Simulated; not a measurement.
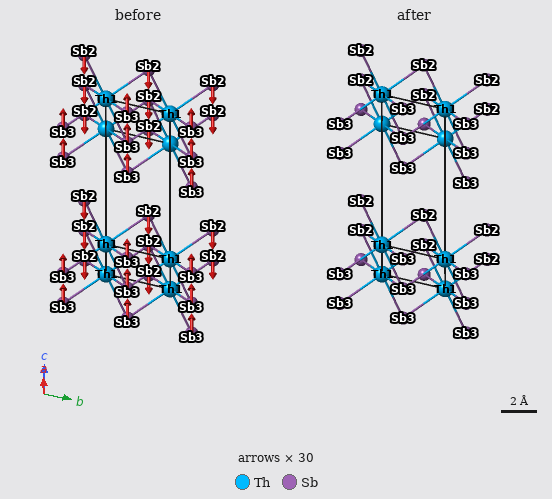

The structure of a crystal of ThSb$_{2}$ (built on the CdI2 type) before (left) and after (right) a relaxation, at one scale. The red arrows give the displacements (the part carried along by the change of the cell is left out), 30 times their true length.

The picture is a ball-and-stick view of the cell of the calculation, seen from a free direction.

Case: volume × 1.040.

The calculation used DFT LDA, scalar-relativistic, plane waves, PAW.

Input file:
```yaml
crystal:
  lattice:
    - [4.3357388176, 0.0, 0.0]
    - [-2.1678694088, 3.7548599602, 0.0]
    - [0.0, 0.0, 9.311578667]
  atoms:
    - { symbol: Th, position: [0.0, 0.0, 0.0] }
    - { symbol: Sb, position: [0.3333333333, 0.6666666667, 0.1993926246] }
    - { symbol: Sb, position: [0.6666666667, 0.3333333333, 0.8006073754] }
basis:
  ecutwfc: 420
  ecutrho_ratio: 4
kpoints:
  mp_grid: { grid: [8, 8, 4] }
hamiltonian:
  xc: lda
scf:
  occupations: { method: gaussian, width: 0.05 }
output:
  forces: true
  stress: true
  eigenvalues: true
  write_density: true
  write_potential: true
  elf: true
  volumetric_format: npy
relax:
  f_tol: 0.01
  max_steps: 40
  cell: { stress_tol: 0.1, fix: [volume] }
```

Command:
```bash
dft run input.yaml --threads 4 --pin off --max-ram 4096MiB --backend cpu --events-out ev --progress --plain --runs-dir out
```

### Summarise the run.

The energy falls by 3.2 meV per atom in 5 accepted moves (6 points after the start). Largest force component: 0.17 eV/Å at the start, 0.0013 eV/Å at the end. Pressure: −1.02 GPa at the start and −0.16 GPa at the end. At 1 point the geometry stayed and the basis and grid were re-selected for the new cell (energy shift of less than 0.05 meV per atom at most each time). The largest moves relative to the cell, 0.042 Å, are those of Sb2 and Sb3. Sb2 goes along −c. Th stays in place. The drawn cell changes at constant volume: a = b 4.336 → 4.265 Å (−1.6 %), c 9.312 → 9.622 Å (+3.3 %). Among the contacts that change: Th1–Sb2 3.117 → 3.096 Å. The space group stays P-3m1 (No. 164). The run took roughly 2.5 core-minutes on a shared host.
